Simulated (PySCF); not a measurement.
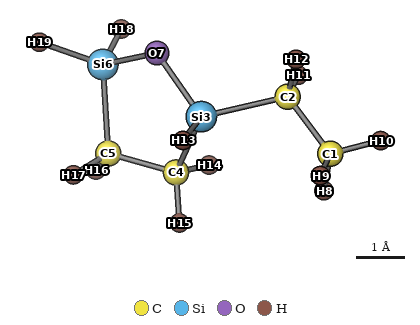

The input geometry of the first run (ball-and-stick view, seen at a tilt; atoms are numbered from 1 in the order of the input). Bond lengths as drawn: C–C 1.53 to 1.54 Å, C–H 1.10 to 1.11 Å, C–Si 1.87 to 1.90 Å, H–Si 1.49 to 1.50 Å and O–Si 1.68 to 1.69 Å.

# C₄H₁₂OSi₂: a changed input and its effect

System: C₄H₁₂OSi₂.
Method of the first run: GIAO PBE0/pcSseg-1 NMR shielding, non-relativistic, gas phase (PySCF 2.14.0).

The geometry comes from this level: PBE0-D3(BJ)/def2-SVP. Text and figures count atoms from 1; the logs count them from 0 in places.

## The input, the first run
```
{"job": {"kind": "nmr", "xc": "PBE0", "basis": "pcSseg-1"}, "charge": 0, "multiplicity": 1}
C      2.862810     0.045657    -0.431336
C      1.863662     0.068901     0.723650
Si     0.208788    -0.692213     0.287918
C     -0.743652     0.252736    -1.056534
C     -2.247087     0.132734    -0.723343
Si    -2.380742     0.099528     1.168517
O     -0.881860    -0.545387     1.564411
H      2.494120     0.613593    -1.300901
H      3.062177    -0.982223    -0.775904
H      3.830745     0.485451    -0.144606
H      1.673511     1.103134     1.059495
H      2.267695    -0.465765     1.600376
H      0.386570    -2.139677    -0.054728
H     -0.424139     1.308932    -0.992485
H     -0.515973    -0.078860    -2.082415
H     -2.849907     0.925870    -1.194609
H     -2.644644    -0.826715    -1.098361
H     -2.527871     1.460755     1.769998
H     -3.480462    -0.772924     1.674837
```

The first line tells a small driver script what to run in PySCF; the rest is the geometry in Å.

Launched with:
```bash
OMP_NUM_THREADS=1 python <driver script> task.json out
```

Hardware: 1 CPU thread, shared host.

## Output (the first run)
```
coarse grid: 16120 points
cycle   1  E = -813.1964077093  dE =  5.259e-01  |g| = 8.298e-01  |ddm| = 3.836e+00
cycle   2  E = -812.9762388212  dE =  2.202e-01  |g| = 1.344e+00  |ddm| = 1.878e+00
cycle   3  E = -813.3286346730  dE = -3.524e-01  |g| = 1.592e-01  |ddm| = 1.378e+00
cycle   4  E = -813.3336458448  dE = -5.011e-03  |g| = 5.032e-02  |ddm| = 1.653e-01
cycle   5  E = -813.3342670169  dE = -6.212e-04  |g| = 7.746e-03  |ddm| = 4.805e-02
cycle   6  E = -813.3342797449  dE = -1.273e-05  |g| = 2.559e-03  |ddm| = 1.118e-02
cycle   7  E = -813.3342813636  dE = -1.619e-06  |g| = 6.198e-04  |ddm| = 2.843e-03
final grid: 144360 points
cycle   8  E = -813.3855013233  dE = -2.148e-05  |g| = 1.018e-02  |ddm| = 2.249e-02
cycle   9  E = -813.3854742821  dE =  2.704e-05  |g| = 1.538e-02  |ddm| = 1.919e-02
cycle  10  E = -813.3855236281  dE = -4.935e-05  |g| = 1.636e-03  |ddm| = 1.212e-02
cycle  11  E = -813.3855241601  dE = -5.321e-07  |g| = 1.846e-04  |ddm| = 1.365e-03
cycle  12  E = -813.3855241674  dE = -7.323e-09  |g| = 3.682e-05  |ddm| = 2.157e-04
cycle  13  E = -813.3855241677  dE = -2.383e-10  |g| = 1.657e-05  |ddm| = 4.780e-05
converged SCF energy = -813.3855241677

GIAO shielding tensors (ppm)
atom      isotropic    diamagn.    paramagn.     s11        s22        s33       span
  0 C      178.032     246.104     -68.072    171.117    175.922    187.059     15.942
  1 C      174.235     256.029     -81.795    167.842    174.213    180.649     12.807
  2 Si     329.130     881.752    -552.622    273.584    340.025    373.781    100.197
  3 C      175.152     257.487     -82.334    169.797    173.956    181.704     11.907
  4 C      176.062     252.541     -76.480    162.832    174.409    190.945     28.113
  5 Si     351.862     878.946    -527.084    294.634    339.430    421.521    126.887
  6 O      287.740     399.627    -111.887    220.919    315.063    327.238    106.319
  7 H       30.649      30.664      -0.015     25.345     30.431     36.171     10.826
  8 H       30.434      28.968       1.465     25.977     28.394     36.930     10.952
  9 H       30.001      26.932       3.069     24.909     27.196     37.897     12.988
 10 H       30.734      33.352      -2.618     26.495     29.812     35.895      9.400
 11 H       30.191      30.784      -0.593     25.052     29.061     36.460     11.407
 12 H       26.388      30.588      -4.201     23.009     24.635     31.520      8.511
 13 H       30.770      34.775      -4.005     25.636     29.658     37.017     11.381
 14 H       30.182      32.814      -2.632     24.638     28.844     37.065     12.428
 15 H       30.270      29.212       1.058     25.089     27.490     38.231     13.142
 16 H       30.314      30.215       0.099     25.582     27.525     37.835     12.254
 17 H       26.353      28.702      -2.349     22.849     24.024     32.188      9.339
 18 H       26.198      27.517      -1.320     22.851     23.825     31.916      9.065
```

The input of the second run differs as follows (lines with − go, lines with + come):
```diff
-"xc": "PBE0"
+"xc": "WP04"
+"pop": false
```

What does this change do to the results?

The total energies belong to different methods, so their difference says nothing on which is more stable or more accurate. The HOMO goes from −8.04 to −9.21 eV. The LUMO goes from 0.63 to −0.95 eV. The dipole moment goes from 1.72 to 1.68 D. Of all shieldings, the largest change is that of C1, by −15.2 ppm. The functional changes from PBE0 to WP04. Exact exchange removes part of the self-interaction error of semilocal functionals, which pushes filled and empty levels apart. The SCF takes 14 iterations against 13.

## Output (the second run)
```
coarse grid: 16120 points
cycle   1  E = -825.7302694602  dE =  4.785e-01  |g| = 1.266e+00  |ddm| = 3.962e+00
cycle   2  E = -824.9556351127  dE =  7.746e-01  |g| = 2.253e+00  |ddm| = 3.167e+00
cycle   3  E = -826.0191904736  dE = -1.064e+00  |g| = 3.468e-01  |ddm| = 2.639e+00
cycle   4  E = -826.0412684258  dE = -2.208e-02  |g| = 1.418e-01  |ddm| = 3.723e-01
cycle   5  E = -826.0461053783  dE = -4.837e-03  |g| = 1.796e-02  |ddm| = 1.243e-01
cycle   6  E = -826.0461711284  dE = -6.575e-05  |g| = 8.519e-03  |ddm| = 2.745e-02
cycle   7  E = -826.0461888258  dE = -1.770e-05  |g| = 1.696e-03  |ddm| = 8.597e-03
cycle   8  E = -826.0461894893  dE = -6.635e-07  |g| = 5.383e-04  |ddm| = 1.981e-03
final grid: 144360 points
cycle   9  E = -826.1174623573  dE = -4.447e-05  |g| = 8.706e-03  |ddm| = 2.818e-02
cycle  10  E = -826.1174394395  dE =  2.292e-05  |g| = 1.332e-02  |ddm| = 1.633e-02
cycle  11  E = -826.1174794112  dE = -3.997e-05  |g| = 1.823e-03  |ddm| = 1.049e-02
cycle  12  E = -826.1174800174  dE = -6.062e-07  |g| = 3.628e-04  |ddm| = 1.585e-03
cycle  13  E = -826.1174800429  dE = -2.550e-08  |g| = 7.258e-05  |ddm| = 3.330e-04
cycle  14  E = -826.1174800438  dE = -9.222e-10  |g| = 3.055e-05  |ddm| = 9.118e-05
converged SCF energy = -826.1174800438

GIAO shielding tensors (ppm)
atom      isotropic    diamagn.    paramagn.     s11        s22        s33       span
  0 C      162.813     246.738     -83.925    155.979    159.854    172.606     16.626
  1 C      161.192     257.428     -96.236    154.833    160.096    168.647     13.814
  2 Si     328.094     885.400    -557.305    279.267    341.484    363.533     84.266
  3 C      161.552     259.678     -98.127    155.348    159.535    169.772     14.424
  4 C      162.140     254.016     -91.876    149.815    160.866    175.739     25.924
  5 Si     349.409     881.447    -532.037    301.346    340.352    406.529    105.183
  6 O      284.789     403.998    -119.209    236.187    304.971    313.209     77.022
  7 H       30.915      32.078      -1.163     26.105     30.722     35.918      9.813
  8 H       30.732      29.527       1.205     26.683     28.856     36.656      9.974
  9 H       30.348      26.461       3.888     25.808     27.706     37.531     11.724
 10 H       31.042      34.623      -3.581     27.136     30.293     35.696      8.559
 11 H       30.586      30.974      -0.388     25.905     29.577     36.277     10.372
 12 H       27.392      32.225      -4.832     24.069     25.694     32.414      8.345
 13 H       31.103      36.529      -5.427     26.519     30.099     36.690     10.171
 14 H       30.618      33.809      -3.192     25.625     29.368     36.859     11.234
 15 H       30.680      29.269       1.410     26.058     28.105     37.875     11.817
 16 H       30.759      30.711       0.049     26.591     28.144     37.543     10.952
 17 H       27.397      29.902      -2.505     24.079     25.075     33.037      8.958
 18 H       27.271      28.178      -0.907     24.021     24.888     32.904      8.882
```

## The two runs side by side

```csv
quantity,the first run,the second run
outcome,converged,converged
total energy (hartree),−813.385524,−826.117480
HOMO (eV),−8.04,−9.21
LUMO (eV),0.63,−0.95
dipole moment (D),1.72,1.68
shielding of C1 (ppm),178.0,162.8
shielding of C2 (ppm),174.2,161.2
shielding of C4 (ppm),175.2,161.6
shielding of C5 (ppm),176.1,162.1
shielding of Si6 (ppm),351.9,349.4
shielding of O7 (ppm),287.7,284.8
shielding of H19 (ppm),26.2,27.3
SCF iterations,13,14
basis functions,193,193
wall time (shared host),23 s,21 s
```

Hardware for the timed runs behind this: one thread of Arm Neoverse V2. The machines were shared with other jobs.
